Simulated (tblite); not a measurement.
## Run report: C₉H₉FOS, geometry relaxation

C₉H₉FOS, computed with GFN2-xTB geometry optimisation, gas phase (tblite 0.8.0).

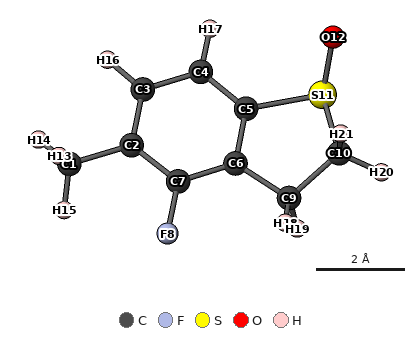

**Figure 1.** The structure as given in the input (ball-and-stick view, seen at a tilt; atoms are numbered from 1 in the order of the input). Bond lengths as drawn: C–C 1.38 to 1.54 Å, C–F 1.33 Å, C–H 1.08 to 1.10 Å, C–S 1.79 to 1.83 Å and O–S 1.50 Å.

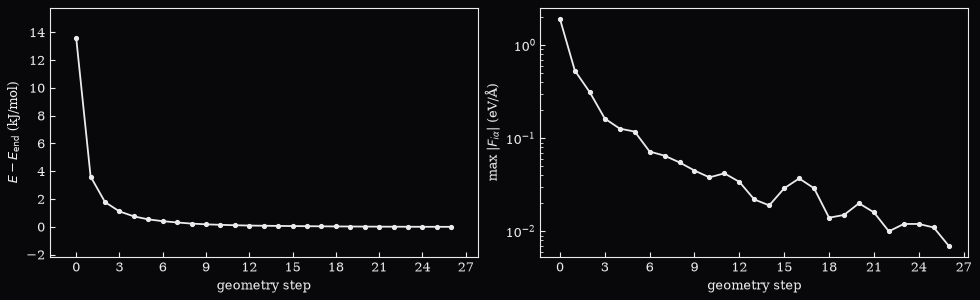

**Figure 2.** Progress of the relaxation, step by step (steps are counted from 0).

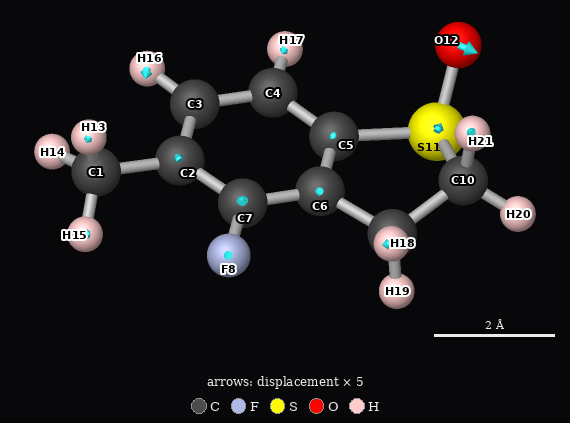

**Figure 3.** The starting structure with the displacements as teal arrows, magnified 5 times (ball-and-stick view, seen at a tilt). The two geometries are laid on each other by the best rigid fit. The atom that moves furthest after the best rigid fit is O12 (0.073 Å). Largest moves by element: O 0.073 Å, H 0.040 Å, C 0.036 Å, S 0.036 Å, F 0.022 Å. Among the contacts that change: S11–O12 1.502 → 1.463 Å, C5–S11 1.789 → 1.822 Å, C10–S11 1.834 → 1.867 Å, C2–C3 1.419 → 1.390 Å. Among the angles that change: C2–C3–H16 121.5° → 118.9°, C5–S11–O12 105.0° → 107.6°, S11–C10–H21 107.6° → 105.3°. The energy falls by 13.6 kJ/mol in 26 geometry steps. The largest force component goes from 1.9 to 0.007 eV/Å. (Atoms are counted from 1 in the order of the input.)

These pictures come from the run below.

## Input file
```
{"job": {"kind": "relax", "xc": "GFN2-xTB", "basis": "xTB"}, "charge": 0, "multiplicity": 1}
C      3.236300     0.451100    -0.363500
C      1.824500     0.096600     0.029000
C      1.554600    -0.335500     1.353800
C      0.236600    -0.639600     1.722000
C     -0.777200    -0.524500     0.799500
C     -0.524700    -0.073500    -0.504800
C      0.780100     0.227700    -0.881600
F      1.033000     0.647700    -2.122700
C     -1.725600    -0.008400    -1.379800
C     -2.933700     0.093200    -0.429700
S     -2.510400    -0.881000     1.065900
O     -2.891200    -0.072600     2.273500
H      3.355700     1.540700    -0.309200
H      3.966800    -0.015300     0.297700
H      3.437500     0.116000    -1.377200
H      2.342100    -0.416400     2.096300
H      0.018000    -0.968400     2.747100
H     -1.702900     0.851000    -2.055100
H     -1.789300    -0.917700    -1.974700
H     -3.843900    -0.291300    -0.873900
H     -3.095200     1.137200    -0.113200
```

The first line tells a small driver script what to run in tblite; the rest is the geometry in Å.

Launch command:
```bash
OMP_NUM_THREADS=2 python <driver script> task.json out
```

## Log
```
step      E/eV     max force
  0    -976.60710    2.116
  1    -976.71066    0.724
  2    -976.72969    0.339
  3    -976.73666    0.173
  4    -976.74034    0.142
  5    -976.74260    0.123
  6    -976.74393    0.080
  7    -976.74491    0.075
  8    -976.74574    0.062
  9    -976.74628    0.052
 10    -976.74666    0.051
 11    -976.74696    0.049
 12    -976.74720    0.041
 13    -976.74735    0.025
 14    -976.74747    0.023
 15    -976.74758    0.039
 16    -976.74768    0.045
 17    -976.74777    0.034
 18    -976.74785    0.018
 19    -976.74791    0.020
 20    -976.74797    0.025
 21    -976.74802    0.022
 22    -976.74806    0.012
 23    -976.74809    0.015
 24    -976.74812    0.014
 25    -976.74814    0.012
 26    -976.74815    0.008
```

## Trajectory as extended XYZ (Å, eV, eV/Å), 5 of the 27 frames kept, from step=0 to step=26
```
21
Properties=species:S:1:pos:R:3:forces:R:3 step=0 energy=-976.60710
C     3.2363    0.4511   -0.3635   -0.2110   0.0430   0.0860
C     1.8245    0.0966    0.0290    0.5360  -0.2490   1.2170
C     1.5546   -0.3355    1.3538   -0.7990   0.2400  -0.9160
C     0.2366   -0.6396    1.7220    0.6400  -0.1700   0.5660
C    -0.7772   -0.5245    0.7995    0.6370   0.4220  -0.9100
C    -0.5247   -0.0735   -0.5048    0.3710  -0.2160   0.4000
C     0.7801    0.2277   -0.8816   -0.3690  -0.3730   1.0510
F     1.0330    0.6477   -2.1227    0.0780   0.1680  -0.5090
C    -1.7256   -0.0084   -1.3798   -0.6160   0.2790   0.1820
C    -2.9337    0.0932   -0.4297    0.3280   0.6250  -0.4240
S    -2.5104   -0.8810    1.0659   -0.6640   0.5900   1.9210
O    -2.8912   -0.0726    2.2735    0.2450  -0.8710  -1.3490
H     3.3557    1.5407   -0.3092    0.0550  -0.2610  -0.1030
H     3.9668   -0.0153    0.2977   -0.1660   0.0850   0.0160
H     3.4375    0.1160   -1.3772   -0.0030   0.1330  -0.0900
H     2.3421   -0.4164    2.0963   -0.1120   0.0440  -0.3550
H     0.0180   -0.9684    2.7471    0.0580   0.1800  -0.5820
H    -1.7029    0.8510   -2.0551    0.0930  -0.0980  -0.0340
H    -1.7893   -0.9177   -1.9747   -0.0310  -0.0990  -0.1360
H    -3.8439   -0.2913   -0.8739   -0.1100  -0.0640  -0.0060
H    -3.0952    1.1372   -0.1132    0.0410  -0.4080  -0.0250
21
Properties=species:S:1:pos:R:3:forces:R:3 step=6 energy=-976.74393
C     3.2319    0.4477   -0.3588    0.0150   0.0250  -0.0030
C     1.8383    0.0960    0.0525   -0.0140   0.0080  -0.0110
C     1.5401   -0.3279    1.3412    0.0340  -0.0200   0.0170
C     0.2461   -0.6438    1.7180   -0.0060   0.0090   0.0150
C    -0.7627   -0.5159    0.7890   -0.0180   0.0050   0.0330
C    -0.5178   -0.0834   -0.5036   -0.0450  -0.0140   0.0060
C     0.7853    0.2168   -0.8507   -0.0270  -0.0070  -0.0310
F     1.0376    0.6437   -2.1088    0.0530   0.0170  -0.0580
C    -1.7338   -0.0024   -1.3766   -0.0210  -0.0030  -0.0010
C    -2.9281    0.1019   -0.4371    0.0190   0.0100   0.0020
S    -2.5142   -0.8783    1.1011   -0.0620  -0.0110  -0.0330
O    -2.9092   -0.0781    2.2596   -0.0670   0.0260   0.0040
H     3.3616    1.5285   -0.3193    0.0270   0.0420  -0.0080
H     3.9585   -0.0103    0.3057    0.0040  -0.0100   0.0170
H     3.4277    0.1294   -1.3799   -0.0210  -0.0120  -0.0170
H     2.3363   -0.4125    2.0624    0.0720  -0.0070   0.0210
H     0.0197   -0.9621    2.7227   -0.0060  -0.0160   0.0100
H    -1.6892    0.8461   -2.0618    0.0500  -0.0020  -0.0010
H    -1.7967   -0.9135   -1.9785   -0.0250  -0.0050  -0.0210
H    -3.8452   -0.2919   -0.8709    0.0300  -0.0010   0.0250
H    -3.0952    1.1268   -0.1066    0.0060  -0.0340   0.0360
21
Properties=species:S:1:pos:R:3:forces:R:3 step=13 energy=-976.74735
C     3.2307    0.4532   -0.3596    0.0120  -0.0010  -0.0030
C     1.8371    0.0999    0.0533    0.0030   0.0070  -0.0060
C     1.5445   -0.3299    1.3420   -0.0070   0.0070   0.0010
C     0.2488   -0.6430    1.7210   -0.0040  -0.0030  -0.0070
C    -0.7628   -0.5132    0.7937   -0.0150   0.0050   0.0110
C    -0.5183   -0.0886   -0.5032   -0.0070  -0.0070   0.0100
C     0.7849    0.2148   -0.8527   -0.0200  -0.0060   0.0100
F     1.0452    0.6412   -2.1110   -0.0120  -0.0120   0.0010
C    -1.7336   -0.0046   -1.3775    0.0040   0.0030   0.0090
C    -2.9262    0.1023   -0.4365    0.0110  -0.0080   0.0060
S    -2.5209   -0.8774    1.1016    0.0120   0.0050  -0.0130
O    -2.9366   -0.0735    2.2511   -0.0100  -0.0050  -0.0220
H     3.3697    1.5337   -0.3233   -0.0120   0.0060  -0.0050
H     3.9549   -0.0084    0.3052    0.0170  -0.0030   0.0090
H     3.4217    0.1291   -1.3801   -0.0030   0.0020  -0.0140
H     2.3481   -0.4150    2.0573    0.0030  -0.0090   0.0080
H     0.0205   -0.9663    2.7242    0.0170   0.0010   0.0020
H    -1.6742    0.8449   -2.0610   -0.0050   0.0020   0.0090
H    -1.8063   -0.9125   -1.9842    0.0060   0.0060   0.0080
H    -3.8435   -0.2926   -0.8669    0.0030   0.0180  -0.0020
H    -3.0926    1.1229   -0.0937    0.0070  -0.0100  -0.0120
21
Properties=species:S:1:pos:R:3:forces:R:3 step=20 energy=-976.74797
C     3.2316    0.4542   -0.3612   -0.0030   0.0020  -0.0040
C     1.8382    0.1010    0.0536   -0.0030  -0.0060  -0.0030
C     1.5456   -0.3290    1.3425   -0.0040  -0.0030  -0.0030
C     0.2504   -0.6423    1.7229   -0.0100  -0.0030   0.0010
C    -0.7643   -0.5112    0.7988   -0.0050  -0.0060  -0.0040
C    -0.5188   -0.0893   -0.4988    0.0000  -0.0020   0.0040
C     0.7838    0.2130   -0.8502   -0.0060  -0.0020   0.0020
F     1.0394    0.6337   -2.1115    0.0040  -0.0040   0.0010
C    -1.7318   -0.0049   -1.3760    0.0080   0.0020   0.0040
C    -2.9245    0.1015   -0.4373   -0.0030   0.0020   0.0020
S    -2.5237   -0.8799    1.0985    0.0140   0.0200   0.0050
O    -2.9506   -0.0739    2.2421   -0.0080  -0.0140   0.0100
H     3.3674    1.5354   -0.3268   -0.0020   0.0020  -0.0010
H     3.9580   -0.0055    0.3033    0.0000   0.0050  -0.0060
H     3.4202    0.1304   -1.3825    0.0020  -0.0020  -0.0030
H     2.3488   -0.4192    2.0576    0.0070   0.0030   0.0020
H     0.0283   -0.9675    2.7268   -0.0010   0.0010   0.0050
H    -1.6722    0.8468   -2.0565    0.0030  -0.0030  -0.0040
H    -1.8042   -0.9118   -1.9837    0.0130   0.0030  -0.0020
H    -3.8435   -0.2865   -0.8688   -0.0090  -0.0010  -0.0130
H    -3.0873    1.1219   -0.0932    0.0040   0.0050   0.0050
21
Properties=species:S:1:pos:R:3:forces:R:3 step=26 energy=-976.74815
C     3.2309    0.4548   -0.3630   -0.0020   0.0000   0.0010
C     1.8382    0.0993    0.0536    0.0020  -0.0010   0.0000
C     1.5456   -0.3301    1.3427    0.0010   0.0000  -0.0020
C     0.2503   -0.6428    1.7243    0.0000   0.0030   0.0010
C    -0.7653   -0.5103    0.8012   -0.0010   0.0010  -0.0010
C    -0.5193   -0.0892   -0.4965    0.0050   0.0040   0.0020
C     0.7832    0.2113   -0.8493    0.0050  -0.0030   0.0000
F     1.0384    0.6297   -2.1113    0.0010  -0.0010   0.0000
C    -1.7306   -0.0041   -1.3751    0.0070   0.0000  -0.0010
C    -2.9246    0.1025   -0.4380    0.0030   0.0010   0.0040
S    -2.5250   -0.8794    1.0985   -0.0010  -0.0060   0.0000
O    -2.9570   -0.0779    2.2434    0.0030  -0.0050  -0.0030
H     3.3647    1.5364   -0.3289   -0.0060  -0.0030  -0.0040
H     3.9593   -0.0027    0.3009   -0.0020   0.0020  -0.0030
H     3.4198    0.1307   -1.3843   -0.0040   0.0010   0.0030
H     2.3496   -0.4194    2.0574    0.0010   0.0000   0.0010
H     0.0299   -0.9673    2.7288   -0.0050   0.0000   0.0000
H    -1.6700    0.8469   -2.0563    0.0040   0.0030   0.0000
H    -1.7988   -0.9108   -1.9835   -0.0060  -0.0040   0.0000
H    -3.8436   -0.2833   -0.8724    0.0010   0.0020   0.0020
H    -3.0848    1.1229   -0.0926   -0.0040   0.0060  -0.0020
```

## Key numbers

```tsv
quantity	value
outcome	converged
total energy	−976.7482 eV
hardware	2 CPU threads, shared host
peak memory	0.18 GiB
```

Run time: the GFN2-xTB geometry optimisation behind this (21 atoms in its input) needed 0.34 s (wall time) on 2 threads of Intel Xeon Platinum 8375C. The machine was shared, so the time is rough.
